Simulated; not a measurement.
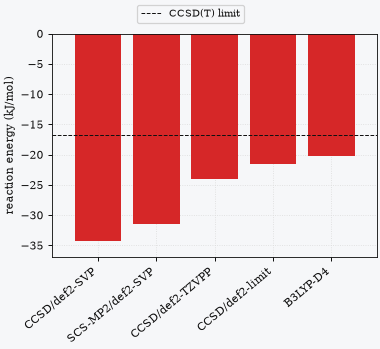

Electronic reaction energy of C₂H₇AlSn ([CH3][Al]1[CH2][SnH2]1) + H₂ ([H][H]) → CH₅AlSn ([CH2]1[AlH][SnH2]1) + CH₄ (C) (SMILES in brackets) at several levels (functionals in def2-TZVPP unless a basis is named), isolated molecules at PBE0-D4 triple-zeta geometries, minima by their frequencies, no zero-point or thermal terms. The line is frozen-core CCSD(T) at the basis limit (MP2 extrapolated from triple and quadruple zeta, plus CCSD(T) less MP2 in a smaller set). The distance of CCSD/def2-SVP, SCS-MP2/def2-SVP and CCSD/def2-TZVPP to the limit includes basis error. Core potentials past Kr.

Q: What range do the values span, the line included?

A: From −34.2 kJ/mol (CCSD/def2-SVP) to −16.8 kJ/mol (CCSD(T) limit).

Q: Give the values.

A:
```tsv
level	kJ/mol	less CCSD(T) limit
CCSD/def2-SVP	−34.2	−17.4
SCS-MP2/def2-SVP	−31.5	−14.6
CCSD/def2-TZVPP	−24.0	−7.2
CCSD/def2-limit	−21.5	−4.7
B3LYP-D4	−20.2	−3.4
CCSD(T) limit	−16.8	0.0
```

Caveats: outer-core shells are correlated without core-valence functions, which makes the correlated values less sure; spin-orbit coupling is left out, and with Sn it can shift these values.
